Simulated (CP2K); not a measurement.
**MgCl (SMILES [Mg][Cl]): PM3**

What is the vertical ionisation energy of MgCl at PM3? 

The results are computed with CP2K 2026.2.

3 further runs of the same task are left out: 1 that didn't finish, 2 set aside as unsound or not needed.

### Step 1. The structure to begin with

The species is MgCl (2 atoms), meant as a doublet with charge 0. As SMILES, `[Mg][Cl]`. The shape is that of a PBE0-D4/def2-TZVP optimisation.

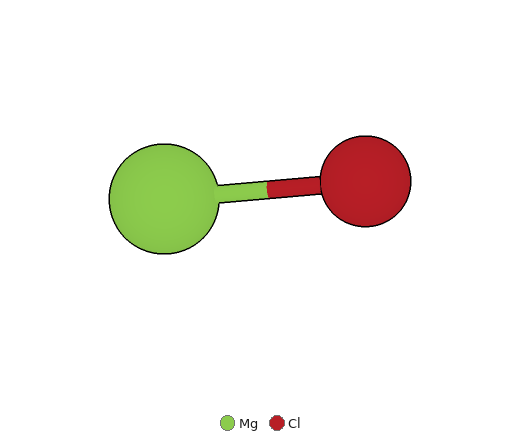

Viewed from a chosen angle; magnesium green, chlorine red.

### Step 2. Energy and gradient at PM3

mol.inp reads:

```
&GLOBAL
  PROJECT_NAME mol
  RUN_TYPE ENERGY_FORCE
  PRINT_LEVEL MEDIUM
&END GLOBAL

&FORCE_EVAL
  METHOD QUICKSTEP
  &DFT
    MULTIPLICITY 2
    UKS T
    &QS
      METHOD PM3
      EPS_DEFAULT 1.0E-10
      &SE
        &COULOMB
          CUTOFF [angstrom] 50
          RC_RANGE [angstrom] 0
        &END COULOMB
        &EXCHANGE
          CUTOFF [angstrom] 50
          RC_RANGE [angstrom] 0
        &END EXCHANGE
      &END SE
    &END QS
    &POISSON
      PERIODIC NONE
      POISSON_SOLVER ANALYTIC
    &END POISSON
    &SCF
      SCF_GUESS ATOMIC
      EPS_SCF 1.0E-07
      MAX_SCF 150
      &DIAGONALIZATION
        ALGORITHM STANDARD
      &END DIAGONALIZATION
      &MIXING
        METHOD DIRECT_P_MIXING
        ALPHA 0.4
      &END MIXING
    &END SCF
    &PRINT
      &MOMENTS
        PERIODIC F
        REFERENCE COM
        MAX_MOMENT 1
      &END MOMENTS
      &MO ON
        ENERGIES T
        OCCUPATION_NUMBERS T
        NDIGITS 6
        &EACH
          QS_SCF 0
        &END EACH
        ADD_LAST NUMERIC
      &END MO
      &HIRSHFELD OFF
      &END HIRSHFELD
    &END PRINT
  &END DFT
  &SUBSYS
    &CELL
      ABC 13.9 12.7 12.9
      PERIODIC NONE
    &END CELL
    &COORD
      UNIT bohr
      Mg     1.8052554    -0.6903170     0.8981868
      Cl    -1.7496974     0.5767444    -0.8904389
    &END COORD
    &TOPOLOGY
      &CENTER_COORDINATES
      &END CENTER_COORDINATES
    &END TOPOLOGY
  &END SUBSYS
  &PRINT
    &FORCES ON
    &END FORCES
  &END PRINT
&END FORCE_EVAL
```

Run with:

```
$ OMP_NUM_THREADS=1 cp2k.psmp -i mol.inp -o mol.out
```

The log of the run:

```text
CP2K| version string:                                       CP2K version 2026.2
[...]
 GLOBAL| Method name                                                        CP2K
[...]
 GLOBAL| Run type                                                   ENERGY_FORCE
[...]
                             - Atoms:                                          2
[...]
                             - Spherical basis functions:                      8
[...]
 Number of electrons:                                                          5
[...]
     1 P_Mix/Diag. 0.40E+00    0.0     0.71558199       -11.6191864955 -1.16E+01
[...]
    18 DIIS/Diag.  0.51E-07    0.0     0.00000007       -12.5462130181 -1.37E-13
  *** SCF run converged in    18 steps ***
  Core-core repulsion energy [eV]:                             76.76667537664164
  Core Hamiltonian energy [eV]:                              -520.06685200473009
  Two-electron integral energy [eV]:                          203.80071649069455
  Electronic energy [eV]:                                    -418.16649375938283
  Total energy [eV]:                                         -341.39981838274116
  Atomic reference energy [eV]:                               340.52289281042647
  Heat of formation [kcal/mol]:                               -20.22238570759407
[...]
 SE_DIPOLE| Moment [Debye]         -3.02859137       1.07945490      -1.52379417
 SE_DIPOLE| Derivative [a.u.]       0.00000000       0.00000000       0.00000000
 ENERGY| Total FORCE_EVAL ( QS ) energy [hartree]            -12.546213018140405
 FORCES| Atomic forces [hartree/bohr]
 FORCES|   Atom     x               y               z               |f|
 FORCES|      1 -6.98209615E-03  2.48856877E-03 -3.51294583E-03   8.20264771E-03
 FORCES|      2  6.98209615E-03 -2.48856877E-03  3.51294583E-03   8.20264771E-03
 FORCES| Sum     0.00000000E+00  0.00000000E+00  0.00000000E+00
 FORCES| Total atomic force                                       0.00000000E+00
[...]
```

It took 1.2 s on 1 thread of Intel Xeon Platinum 8259CL at 2.50GHz (Skylake/Cascade Lake), shared host; peak memory 0.19 GiB.

### Step 3. The singlet cation, same level

job.inp reads:

```
&FORCE_EVAL
   METHOD QUICKSTEP
   &DFT
      CHARGE 1
      MULTIPLICITY 1
      &QS
         METHOD PM3
         EPS_DEFAULT 1.0E-10
         &SE
            &COULOMB
               CUTOFF [angstrom] 50
               RC_RANGE [angstrom] 0
            &END COULOMB
            &EXCHANGE
               CUTOFF [angstrom] 50
               RC_RANGE [angstrom] 0
            &END EXCHANGE
         &END SE
      &END QS
      &POISSON
         PERIODIC NONE
         POISSON_SOLVER ANALYTIC
      &END POISSON
      # self-consistent field
      &SCF
         SCF_GUESS ATOMIC
         EPS_SCF 1.0E-07
         MAX_SCF 80
         ADDED_MOS 8
         &DIAGONALIZATION
            ALGORITHM STANDARD
         &END DIAGONALIZATION
         &MIXING
            METHOD DIRECT_P_MIXING
            ALPHA 0.4
         &END MIXING
      &END SCF
      &PRINT
         &MOMENTS
            PERIODIC F
            REFERENCE COM
            MAX_MOMENT 1
         &END MOMENTS
         &MO ON
            ENERGIES T
            OCCUPATION_NUMBERS T
            NDIGITS 6
            &EACH
               QS_SCF 0
            &END EACH
            ADD_LAST NUMERIC
         &END MO
         &HIRSHFELD OFF
         &END HIRSHFELD
      &END PRINT
   &END DFT
   # atoms, cell and kinds
   &SUBSYS
      # box in angstrom
      &CELL
         ABC [angstrom] 13.9 12.7 12.9
         PERIODIC NONE
      &END CELL
      &COORD
         UNIT bohr
         Mg     1.8052554    -0.6903170     0.8981868
         Cl    -1.7496974     0.5767444    -0.8904389
      &END COORD
      &TOPOLOGY
         &CENTER_COORDINATES
         &END CENTER_COORDINATES
      &END TOPOLOGY
   &END SUBSYS
   &PRINT
      &FORCES ON
      &END FORCES
   &END PRINT
&END FORCE_EVAL

&GLOBAL
   PROJECT_NAME job
   RUN_TYPE ENERGY_FORCE
   PRINT_LEVEL MEDIUM
&END GLOBAL
```

Run with:

```
$ OMP_NUM_THREADS=1 cp2k.psmp -i job.inp > job.out 2>&1
```

The log of the run:

```text
CP2K| version string:                                       CP2K version 2026.2
[...]
 GLOBAL| Method name                                                        CP2K
[...]
 GLOBAL| Run type                                                   ENERGY_FORCE
[...]
 *** WARNING in qs_environment.F:2210 :: More added MOs requested than     ***
 *** available. The full set of unoccupied MOs will be used. Use           ***
 *** 'ADDED_MOS -1' to always use all available MOs and to get rid of this ***
[...]
                             - Atoms:                                          2
[...]
                             - Spherical basis functions:                      8
[...]
 Number of electrons:                                                          8
[...]
     1 P_Mix/Diag. 0.40E+00    0.0     0.35451635       -11.0846250903 -1.11E+01
[...]
    18 DIIS/Diag.  0.72E-07    0.0     0.00000002       -12.2241344145 -1.66E-12
  *** SCF run converged in    18 steps ***
  Core-core repulsion energy [eV]:                             76.76667537664164
  Core Hamiltonian energy [eV]:                              -493.46023626472214
  Two-electron integral energy [eV]:                          168.11589404334597
  Electronic energy [eV]:                                    -409.40228924304915
  Total energy [eV]:                                         -332.63561386640754
  Atomic reference energy [eV]:                               340.52289281042647
  Heat of formation [kcal/mol]:                               181.88498776279241
[...]
 SE_DIPOLE| Moment [Debye]         -7.87936542       2.80837478      -3.96439455
 SE_DIPOLE| Derivative [a.u.]       0.00000000       0.00000000       0.00000000
 ENERGY| Total FORCE_EVAL ( QS ) energy [hartree]            -12.224134414474566
 FORCES| Atomic forces [hartree/bohr]
 FORCES|   Atom     x               y               z               |f|
 FORCES|      1 -1.82439380E-02  6.50253068E-03 -9.17918697E-03   2.14331905E-02
 FORCES|      2  1.82439380E-02 -6.50253068E-03  9.17918697E-03   2.14331905E-02
 FORCES| Sum     0.00000000E+00  0.00000000E+00  0.00000000E+00
 FORCES| Total atomic force                                       0.00000000E+00
[...]
```

Wall time 1.2 s (1 thread of Intel Xeon Platinum 8259CL at 2.50GHz (Skylake/Cascade Lake), shared host); peak memory 0.19 GiB.

### Step 4. What came out

Level: PM3.

| quantity | value |
| --- | --- |
| doublet MgCl: total energy | -12.54621 Eh |
| doublet MgCl: dipole moment | 3.56 D |
| doublet MgCl: HOMO energy (highest over α and β) | -9.03 eV |
| doublet MgCl: heat of formation | -20.2 kcal/mol |
| doublet MgCl: largest force on an atom | 0.422 eV/Å |
| singlet cation: total energy | -12.22413 Eh |
| singlet cation: HOMO energy | -15.45 eV |
| singlet cation: LUMO energy | -8.44 eV |
| singlet cation: HOMO–LUMO gap | 7.00 eV |
| singlet cation: heat of formation at this unrelaxed shape | 181.9 kcal/mol |
| singlet cation: largest force on an atom | 1.102 eV/Å |
| vertical ionisation energy (to the singlet cation) | 8.764 eV |

In words: The vertical ionisation energy comes to 8.76 eV (202 kcal/mol). The largest force (doublet MgCl) is 0.42 eV/Å: the shape isn't a stationary point for this species at this level. Only the singlet of the ionised species was computed; a triplet could lie lower.
